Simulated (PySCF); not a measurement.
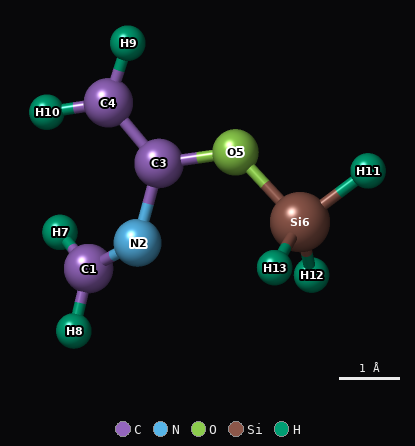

Figure 1. The structure as given in the input (ball-and-stick view, seen at a tilt; atoms are numbered from 1 in the order of the input). Bond lengths as drawn: C–C 1.33 Å, C–H 1.07 to 1.09 Å, C–N 1.26 to 1.39 Å, C–O 1.34 Å, H–Si 1.46 Å and O–Si 1.64 Å.

C3H7NOSi: excited-state calculation

- system: C3H7NOSi
- method: TDDFT PBE0/def2-SVPD, vertical, gas phase, core orbitals frozen in the response (PySCF 2.14.0)

The geometry comes from this level: GFN2-xTB.

### The program's output
```
coarse grid: 11376 points
cycle   1  E = -537.1415998344  dE =  8.096e-01  |g| = 6.404e-01  |ddm| = 5.313e+00
cycle   2  E = -537.0366366612  dE =  1.050e-01  |g| = 9.639e-01  |ddm| = 1.929e+00
cycle   3  E = -537.2247382745  dE = -1.881e-01  |g| = 8.720e-02  |ddm| = 1.165e+00
cycle   4  E = -537.2259325703  dE = -1.194e-03  |g| = 4.782e-02  |ddm| = 1.875e-01
cycle   5  E = -537.2264293368  dE = -4.968e-04  |g| = 1.598e-02  |ddm| = 6.992e-02
cycle   6  E = -537.2264963884  dE = -6.705e-05  |g| = 3.791e-03  |ddm| = 2.869e-02
cycle   7  E = -537.2264990739  dE = -2.685e-06  |g| = 1.381e-03  |ddm| = 7.572e-03
final grid: 105360 points
cycle   8  E = -537.2999472826  dE = -1.549e-05  |g| = 9.710e-03  |ddm| = 9.075e-02
cycle   9  E = -537.2999142021  dE =  3.308e-05  |g| = 1.616e-02  |ddm| = 3.165e-02
cycle  10  E = -537.2999664217  dE = -5.222e-05  |g| = 1.263e-03  |ddm| = 2.023e-02
cycle  11  E = -537.2999667989  dE = -3.772e-07  |g| = 2.895e-04  |ddm| = 1.725e-03
cycle  12  E = -537.2999668149  dE = -1.595e-08  |g| = 1.200e-04  |ddm| = 5.225e-04
cycle  13  E = -537.2999668180  dE = -3.163e-09  |g| = 3.272e-05  |ddm| = 2.094e-04
cycle  14  E = -537.2999668183  dE = -2.284e-10  |g| = 1.323e-05  |ddm| = 5.911e-05
```

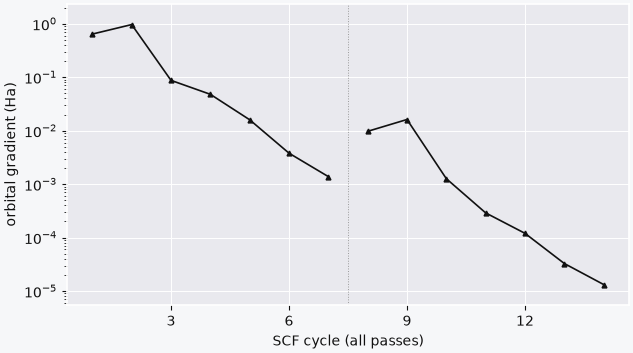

Figure 2. Convergence of the self-consistent field: orbital gradient against the SCF cycle. The dotted line marks the change from a coarse to the final integration grid. The first 7 cycles use a coarse grid, the final grid takes over at cycle 8, and the field converges after 14 cycles in all.

```
converged SCF energy = -537.2999668183

Static polarisability (au): isotropic 76.467, principal 55.521 85.269 88.612

Singlet excitations
state   eV       nm        f      main configurations
  1   4.1415    299.4   0.06856   H->L 0.85, H-1->L 0.12
  2   4.8966    253.2   0.02009   H-1->L 0.86, H->L 0.12
  3   6.0168    206.1   0.00618   H->L+1 0.97
  4   6.4888    191.1   0.02284   H->L+2 0.90
  5   6.7308    184.2   0.01084   H-2->L 0.92
  6   6.8722    180.4   0.06079   H-3->L 0.56, H->L+4 0.20, H->L+3 0.14

Triplet excitations (Tamm-Dancoff, eV): 2.9082 4.0879
```

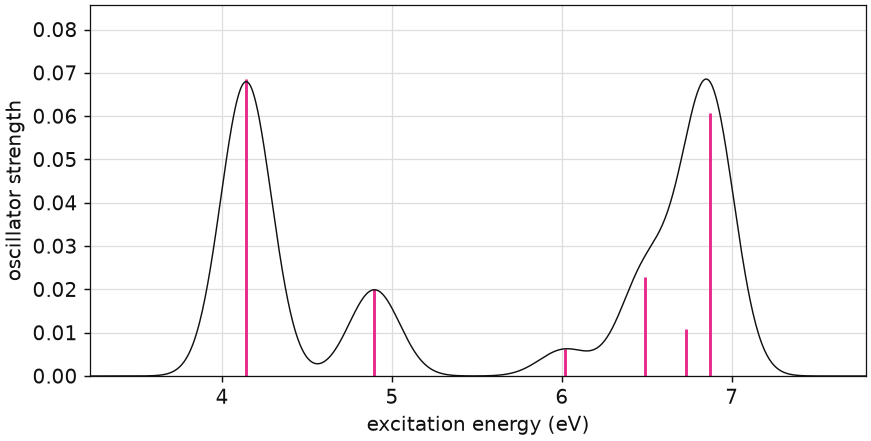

Figure 3. Computed excitations as sticks (degenerate states added up, dark ones marked on the axis), with a Gaussian envelope of 0.35 eV full width at half maximum, scaled to the tallest. Of the 6 states the lowest lies at 4.14 eV (f = 0.069); the strongest line is at 4.14 eV, or 299 nm (f = 0.069).

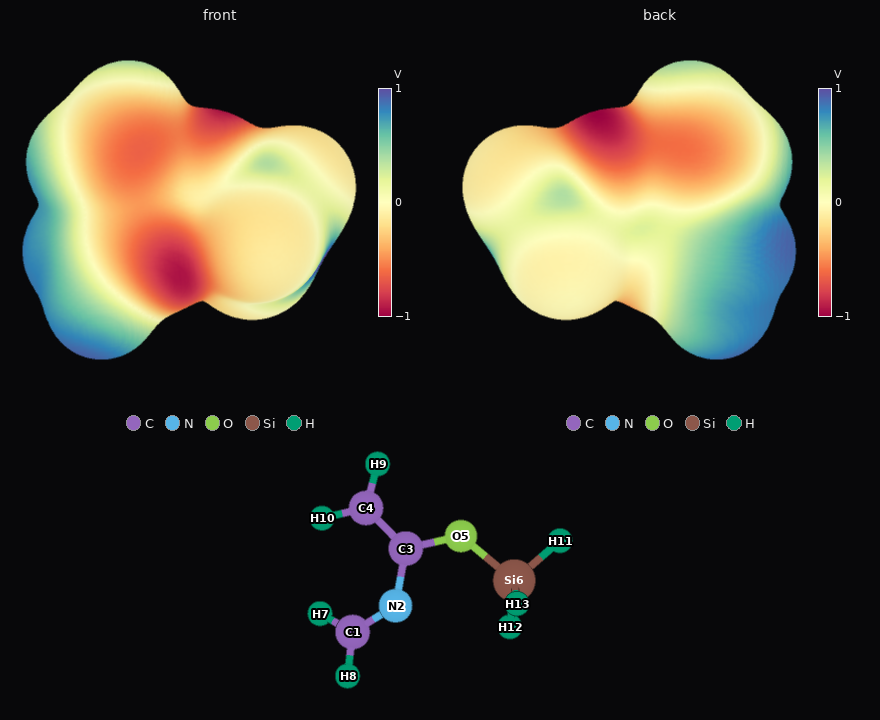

Figure 4. The electrostatic potential painted on the density surface at 0.001 e/bohr³, seen face on and from behind; red is negative and blue positive. The bare structure is drawn below in the same view.

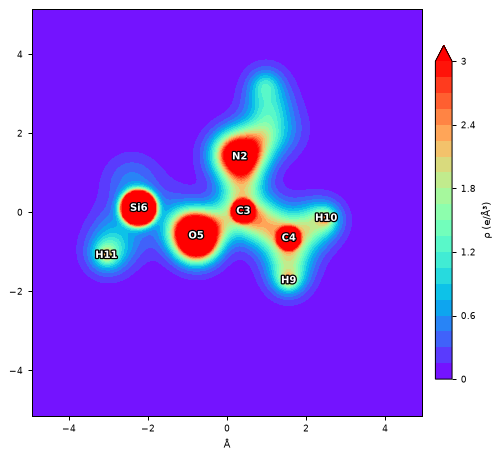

Figure 5. Total electron density on the plane of atoms C3, C4 and H9. C–C (1.33 Å): ρ at the midpoint is about 2.3 e/Å³. C–O (1.34 Å): ρ is about 2.4 e/Å³ halfway. Si–O (1.64 Å): ρ is about 1.1 e/Å³ halfway.

This output came from the following input.

### Input
```
{"job": {"kind": "uv", "xc": "PBE0", "basis": "def2-SVPD", "nstates": 6, "ntriplets": 2}, "charge": 0, "multiplicity": 1}
C     -1.641346    -1.035366     0.768284
N     -0.584694    -0.359512     0.709976
C     -0.279722     0.502887    -0.333886
C     -1.158134     1.321955    -0.916634
O      1.022735     0.530448    -0.648207
Si     2.222357    -0.262157     0.138081
H     -2.406311    -1.057954    -0.010806
H     -1.805880    -1.643704     1.645863
H     -0.834034     2.041027    -1.644898
H     -2.195880     1.312679    -0.641597
H      3.332869     0.193992    -0.686340
H      2.020667    -1.710306     0.071416
H      2.302985     0.166497     1.531021
```

The first line tells a small driver script what to run in PySCF; the rest is the geometry in Å.

Run as:
```bash
OMP_NUM_THREADS=1 python <driver script> task.json out
```

### Results in brief

| quantity | value |
| --- | --- |
| outcome | converged |
| total energy | −537.299967 hartree |
| HOMO | −6.65 eV |
| LUMO | −1.51 eV |
| dipole moment | 1.95 D |
| mean polarisability | 76.47 a.u. |
| lowest singlet excitation | 4.14 eV |
| hardware | 1 CPU thread, shared host |
| wall time | 26 s |
| peak memory | 0.74 GiB |

Hardware: one thread of Arm Neoverse V1. The machine was shared with other jobs.
